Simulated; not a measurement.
# Al(111) / 4 layers Ti(0001) / Al(111): conductance against the length of the lead, part 2 of 2

Aim: how far does the length of the lead move the conductance of Al(111) / 4 layers Ti(0001) / Al(111), and what does each rung cost?

unnamed code; plane-wave DFT, PBE, PAW files; ballistic transport by layer matching (Landauer), zero bias.

So far, junction conductance per cell (G₀): step 3 (rung 3) 0.298; step 4 (rung 4) 0.297. Also lead conductance per cell (G₀): step 3 1.32.

## 5. Rung 5

This rung of a ladder sets the length of the lead to 16 layers.

System of this step: Al(111) / 4 layers Ti(0001) / Al(111). The cell holds 20 atoms: 16 Al and 4 Ti. Cell: a = 2.862 Å, b = 2.862 Å, c = 47.348 Å, α = 90.0°, β = 90.0°, γ = 120.0°. It derives from Al and Ti. Regions: lead, 16 atoms (16 Al); films, 4 atoms (4 Ti). The structure is stacked along c, and the current runs across the ab planes.

The input, input.yaml:

```yaml
crystal:
  lattice:
    - [2.862347037, 0.0, 0.0]
    - [-1.4311735185, 2.4788652485, 0.0]
    - [0.0, 0.0, 47.3483267224]
  atoms:
    - { symbol: Al, position: [0.0, 0.0, 0.0246798222] }
    - { symbol: Al, position: [0.3333333333, 0.6666666667, 0.0740394666] }
    - { symbol: Al, position: [0.6666666667, 0.3333333333, 0.123399111] }
    - { symbol: Al, position: [0.0, 0.0, 0.1727587553] }
    - { symbol: Al, position: [0.3333333333, 0.6666666667, 0.2221183997] }
    - { symbol: Al, position: [0.6666666667, 0.3333333333, 0.2714780441] }
    - { symbol: Al, position: [0.0, 0.0, 0.3208376885] }
    - { symbol: Al, position: [0.3333333333, 0.6666666667, 0.3701973329] }
    - { symbol: Ti, position: [0.6666666667, 0.3333333333, 0.4211578663] }
    - { symbol: Ti, position: [0.0, 0.0, 0.4737192888] }
    - { symbol: Ti, position: [0.6666666667, 0.3333333333, 0.5262807112] }
    - { symbol: Ti, position: [0.0, 0.0, 0.5788421337] }
    - { symbol: Al, position: [0.3333333333, 0.6666666667, 0.6298026671] }
    - { symbol: Al, position: [0.6666666667, 0.3333333333, 0.6791623115] }
    - { symbol: Al, position: [0.0, 0.0, 0.7285219559] }
    - { symbol: Al, position: [0.3333333333, 0.6666666667, 0.7778816003] }
    - { symbol: Al, position: [0.6666666667, 0.3333333333, 0.8272412447] }
    - { symbol: Al, position: [0.0, 0.0, 0.876600889] }
    - { symbol: Al, position: [0.3333333333, 0.6666666667, 0.9259605334] }
    - { symbol: Al, position: [0.6666666667, 0.3333333333, 0.9753201778] }
kpoints:
  mp_grid: { grid: [13, 13, 1] }
hamiltonian:
  xc: pbe
scf:
  occupations: { method: fermi_dirac, width: 0.1 }
output:
  transmission:
    leads: [[0, 1]]
    kmesh: [20, 20]
    e_range: [-0.27, 0.27]
    de: 0.036
```

Started as:

```console
$ dft run input.yaml --threads 4 --pin off --max-ram 8192MiB --backend cpu --events-out ev --progress --plain --runs-dir out
```

Numbers of over 12 decimals in the logs are rounded to 6 here.

What it wrote:

```text
[...]
Crystal: 20 atoms, lattice volume = 335.954 Å³
Basis set: ecut = 420 eV, 6567 PW (Γ)
Bands: 68, of which v1, the nominal top of the filled ones, is band 48 counted from 1 (47 counted from 0)
Symmetry: 12 space group operations
[...]
k-points: 21 of 169
[...]
--- Transmission ---
  basis      : 61 plane waves across, 59 finite elements along
  points     : 44, standing for a mesh of 20 x 20
[...]
filled         : 53.0 meV under the level at which it is neutral
    channels       : 1.322500e0 a spin
[...]
slowest decay  : 0.0307 /Å at (0.3500, 0.3000)
  junction   : crystal 0 to crystal 0, 0.70 to 45.71 Å
    transmission   : 2.952437e-1 a spin
[...]
resistance     : 2.3842e-3 Ω µm² beyond half of each lead's own
[key lines of the parts left out:]
SCF converged after 8 iterations
Free energy (F): -18599.131776 eV
Fermi energy:    8.934682 eV
```

It took 38 s on 4 threads of Arm Neoverse V1, shared host; peak memory 1 GiB.

This step gave:

```yaml
free_energy: -18599.1318 eV
energy_at_zero_smearing: -18598.9234 eV
fermi_energy: 8.935 eV
step_of_the_lead_s_potential: 1.3 meV
estimated_errors_of_the_lead_s_conductance: 0, 6.3, 1.6 % (band edges, k-mesh, distance from neutral)
estimated_errors_of_the_junction_s_conductance: 0.2, 0, 16.4, 1.5, 5.6 % (energy step, band edges, k-mesh, leads' steps, distance from neutral)
area_resistance_that_the_stack_adds_contact_term_taken_off_spin_by_spin: 2.384 fΩ m²
```

The conductance of the junction is 3.2e14 S/m², 0.031 % over the 3.2e14 S/m² of the last finished run, within the error estimates, leads' steps apart, of 16 and 16 %.

## 6. All levels side by side

Times are for 4 threads of Arm Neoverse V1, shared host. Results by setting:

```csv
no.,rung (layers),conductance of the junction (S/m²),"area resistance that the stack adds (contact term taken off, spin by spin) (fΩ m²)",time,memory (GiB)
1,10,3.25e14,2.380,28 s,0.72
2,13,3.25e14,2.385,34 s,0.90
3,16,3.25e14,2.384,38 s,1.0
```

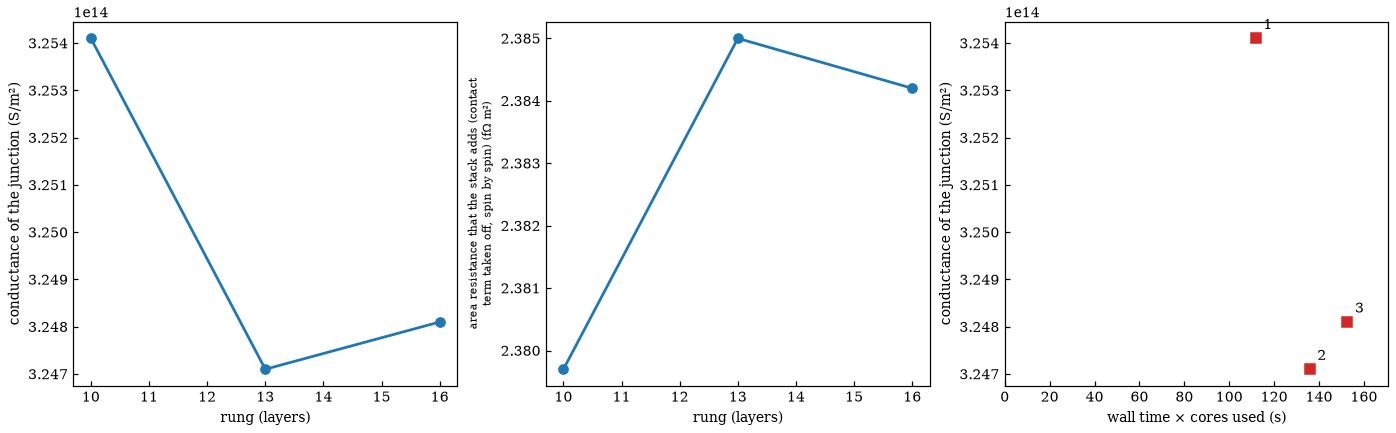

The series as plots; the last panel sets the first result against cost, with the runs numbered as in the table.

The runs together. The transmission, zone mean by energy, zero at the Fermi level:

```csv
energy (eV),10,13,16
-0.270,0.339,0.343,0.341
-0.234,0.287,0.286,0.290
-0.198,0.317,0.313,0.317
-0.162,0.354,0.350,0.353
-0.126,0.365,0.364,0.366
-0.090,0.357,0.362,0.356
-0.054,0.281,0.278,0.282
-0.018,0.281,0.281,0.280
0.018,0.297,0.295,0.295
0.054,0.317,0.311,0.318
0.090,0.330,0.320,0.332
0.126,0.330,0.349,0.325
0.162,0.346,0.342,0.351
0.198,0.367,0.369,0.367
0.234,0.398,0.393,0.395
0.270,0.414,0.408,0.420
```

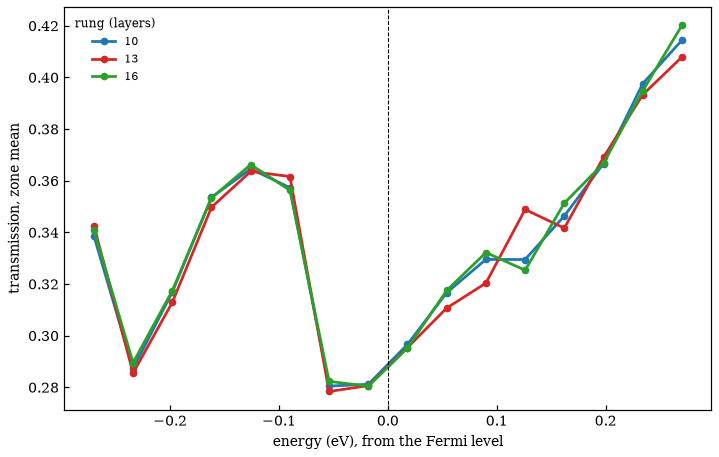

Transmission, zone mean, plotted against energy.

## 7. What came out

```yaml
conductance_length_of_the_lead_10: 0.3254×10¹⁵ S/m²
conductance_length_of_the_lead_13: 0.3247×10¹⁵ S/m²
conductance_length_of_the_lead_16: 0.3248×10¹⁵ S/m²
```

In words: Over the ladder the conductance spans 0.25 %. Distance from the last rung (16, 38 s): 7: 0.22 % in 23 s; 10: 0.18 % in 28 s; 13: 0.031 % in 34 s. From 7 on, every rung lies within 2 % of the last, at 61 % of its time. That rung is coarser than advised, so other results of it aren't to be trusted. The area resistance, a difference of two terms and so more sensitive, spans 2.38 to 2.38 fΩ m² over the rungs at advised settings. The last rung is a reference, not a proven limit, and errors from the settings that all rungs share don't show in this ladder. Among the rungs at advised settings, the program's error estimate for the conductance, leads' steps apart, is near 17 %. Ti(0001) is compressed by 3.0 % in plane to fit Al(111), at its own atomic volume.

[Logs are printed without paths, hosts, clocks, repeated set-up lines and the standing remarks that a program may print on its own settings, such as how far it seeks lower states.]

[Hosts, paths, dates, database ids (printed as entryN), source tags and the programs' standing remarks are cut or masked in the printed files.]
